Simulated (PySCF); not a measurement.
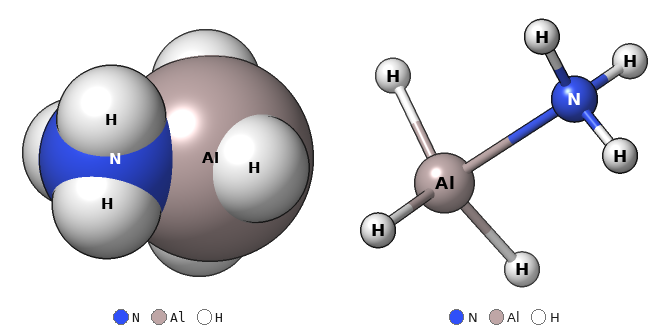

Two views of one molecule.

The geometry was computed by an optimisation with GFN2-xTB. No frequency run is at hand to confirm it as a minimum.

Describe the molecule.

The molecule is AlH₆N. Its SMILES string is `[NH3+][AlH3-]`. This geometry has C3v symmetry. Coordination: 1 N tetrahedral; 1 Al tetrahedral.

Time and hardware: the TDDFT B3LYP/def2-SVPD run behind this (8 atoms in its input) took 3.7 s (wall time) on one thread (processor not recorded).
